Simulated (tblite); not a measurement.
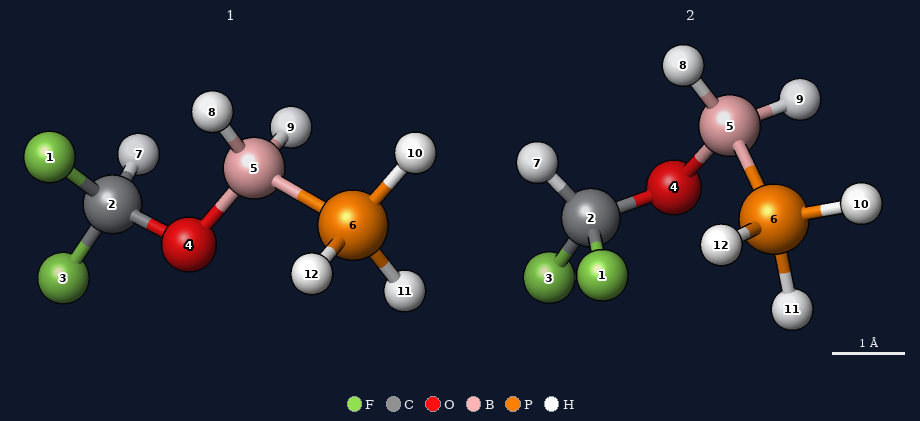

Two geometries of CH$_{6}$BF$_{2}$OP, drawn at one scale. One is the start of a relaxation, the other its converged end. A ball-and-stick model, seen at a tilt.

The calculation used GFN2-xTB geometry optimisation, gas phase in tblite. 

Which of the two is the end point?

Answer. Structure 2 is the relaxed one. After 171 geometry steps the energy has fallen by 78.2 kJ/mol. F1 moves most after the best rigid fit: 2.17 Å. Largest moves by element: F 2.17 Å, H 1.60 Å, O 1.25 Å, B 0.80 Å, P 0.56 Å, C 0.42 Å. Among the contacts that change: B5–P6 1.889 → 2.004 Å, C2–O4 1.413 → 1.303 Å, C2–F3 1.374 → 1.344 Å, F1–C2 1.390 → 1.417 Å. Among the angles between lasting bonds that change: B5–P6–H12 109.2° → 124.4°, H10–P6–H12 109.2° → 98.0°, H10–P6–H11 109.7° → 98.6°. Groups turn about O4–B5 by about 105°, B5–P6 by about 25°.

Time and hardware: the GFN2-xTB geometry optimisation behind this (12 atoms in its input) took 0.7 s (wall time) on one thread of Arm Neoverse V2, with a peak memory of 0.18 GiB. The host was shared with other jobs.
